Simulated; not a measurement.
## Run report: InNH$_{2}$Cl$_{2}$, single-point calculation

InNH$_{2}$Cl$_{2}$ (InCl2(NH2)), set up with RHF/LANL2DZ.

The geometry comes from this level: PBE0-D4/def2-SVP.

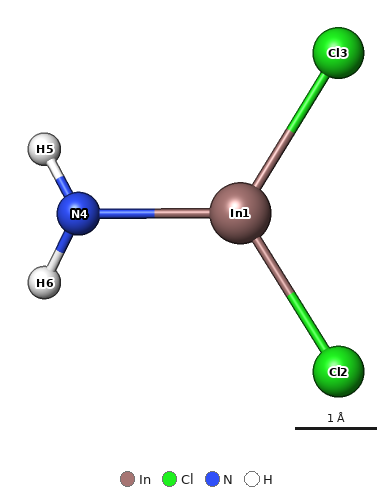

**Figure 1.** The structure (ball-and-stick view, seen at a tilt; atoms are numbered from 1 in the order of the input). Sticks mark near contacts.

Input
```yaml
crystal:
  periodic: [false, false, false]
  atoms:
    - {symbol: In, position_ang: [0.303434, 0.684264, 0.052747]}
    - {symbol: Cl, position_ang: [2.606735, 0.996253, 0.268553]}
    - {symbol: Cl, position_ang: [-1.001477, 2.617747, -0.036915]}
    - {symbol: N, position_ang: [-0.528233, -1.146638, 0.149752]}
    - {symbol: H, position_ang: [-1.445371, -1.236240, -0.280890]}
    - {symbol: H, position_ang: [0.064921, -1.915386, -0.153237]}
basis:
  gaussian: {orbitals: LANL2DZ}
hamiltonian: {xc: {name: HF}}
scf: {omitted_lower_state_checks: [starts]}
```

Machine: 4 threads of Arm Neoverse V2, 23 GiB of memory available, shared host.

Command:
```bash
dft run in.yaml --threads 4 --pin off --events-out ev --progress --plain --max-ram 3916MiB
```

Output
```
Error: [file] can't be read: No such file or directory (os error 2)
```

What the run reported

| quantity | value |
| --- | --- |
| outcome | refused by the program |

What went wrong

A setting was made wrong on purpose: basis. The program refused the input: “[file] can't be read: No such file or directory (os error 2)”

The run behind this (6 atoms in its input) lasted 0.05 s of wall time on 4 threads of Arm Neoverse V2. The machine was shared with other jobs. The program was a development build.
